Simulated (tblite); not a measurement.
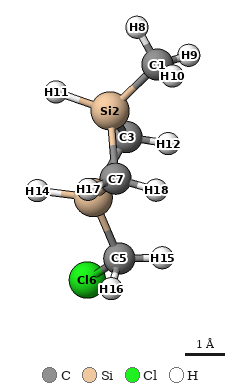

Starting structure of C$_{4}$H$_{11}$ClSi$_{2}$. Style: ball-and-stick. Shown from a free direction.

Method: GFN2-xTB geometry optimisation, gas phase (tblite 0.8.0).

```xyz
18

C     2.8723    0.5478    0.0574
Si    1.2814   -0.4043    0.1805
C    -0.0482    0.3957    1.2249
Si   -1.2593   -0.4041    0.0181
C    -2.8127    0.5361   -0.3002
Cl   -4.1605    0.0558    0.7649
C     0.1016   -0.2063   -1.2573
H     3.6763   -0.0950    0.4867
H     2.8657    1.4567    0.7146
H     3.1661    0.7745   -0.9716
H     1.4303   -1.8188    0.6199
H    -0.0595    1.4926    1.1229
H    -0.0730   -0.0138    2.2481
H    -1.4134   -1.8237    0.3579
H    -2.6665    1.6531   -0.2917
H    -3.1474    0.2676   -1.3259
H     0.1194   -1.0225   -1.9865
H     0.1188    0.8207   -1.6743
```

Q: What does the optimiser find from here?

A: After 130 geometry steps the energy has fallen by 0.732 eV. H8 moves most after the best rigid fit: 1.70 Å. By element the largest moves are H 1.70 Å, Cl 1.55 Å, C 0.86 Å, Si 0.23 Å. Among the contacts that change: Si4–C5 1.843 → 1.911 Å, Si2–C3 1.870 → 1.925 Å, Si4–C7 1.876 → 1.917 Å, C5–H15 1.127 → 1.087 Å. Among the angles between lasting bonds that change: H12–C3–H13 117.1° → 106.5°, H17–C7–H18 116.1° → 106.6°, C3–Si4–H14 109.2° → 118.0°. Among other motions, torsion angles change about C1–Si2 by about 50°, Si4–C7 by about 45°, C3–Si4 by about 45°. The run took 4.2 s on 1 thread of Intel(R) Xeon(R) Processor @ 2.50GHz, on a shared host.

Final geometry:

```xyz
18

C     2.3121    1.1349   -0.0249
Si    1.4028   -0.5173    0.1769
C    -0.0739   -0.4425    1.4092
Si   -1.3438   -0.6143   -0.0118
C    -2.2476    1.0321   -0.3659
Cl   -3.3705    1.3687    0.9783
C     0.1242   -0.8714   -1.2171
H     2.9005    1.3661    0.8575
H     1.6159    1.9531   -0.1831
H     2.9892    1.1075   -0.8728
H     2.3549   -1.6087    0.4225
H    -0.1554    0.4609    2.0068
H    -0.0937   -1.2759    2.1046
H    -2.3472   -1.6764    0.0874
H    -1.5719    1.8814   -0.4264
H    -2.8476    1.0036   -1.2715
H     0.1820   -1.8830   -1.6061
H     0.1616   -0.2067   -2.0751
```

The end point in the same view:

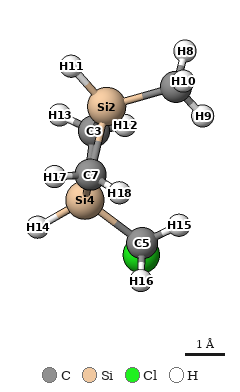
